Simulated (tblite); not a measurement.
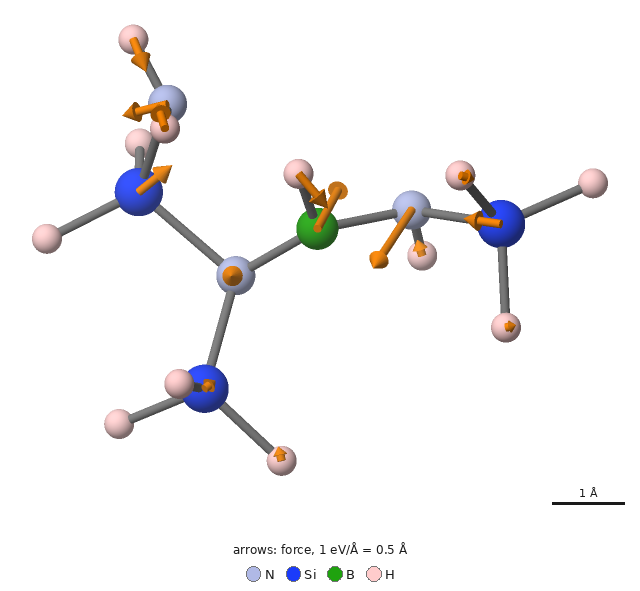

Starting geometry of BSi$_{3}$N$_{3}$H$_{12}$ with the computed forces as orange arrows. The picture is a ball-and-stick view, seen at a tilt.

Method: GFN2-xTB geometry optimisation, gas phase (tblite 0.8.0). 

> What follows when this structure is relaxed?

It isn't relaxed: the largest force vector, on an N atom, is 3.26 eV/Å. The final displacements have little in common with the starting forces (cosine between the two patterns 0.23). The energy falls by 41.9 kcal/mol in 299 geometry steps. The atom that moves furthest after the best rigid fit is an H atom (2.28 Å). By element the largest moves are H 2.28 Å, N 1.39 Å, Si 0.86 Å, B 0.51 Å. Among the contacts that change: B–N 1.531 → 1.411 Å, N–Si 1.803 → 1.728 Å, B–N 1.497 → 1.425 Å, N–Si 1.788 → 1.721 Å. Among the angles between lasting bonds that change: B–N–Si 103.8° → 130.5°, Si–N–B 106.7° → 117.8°, Si–N–Si 113.2° → 120.9°. Among other motions, groups turn about N–Si by about 25°.

Run time: the GFN2-xTB geometry optimisation behind this (19 atoms in its input) took 11 s of wall time on one thread of Intel Xeon at 2.5 GHz, with a peak memory of 0.18 GiB. The host was shared with other jobs.
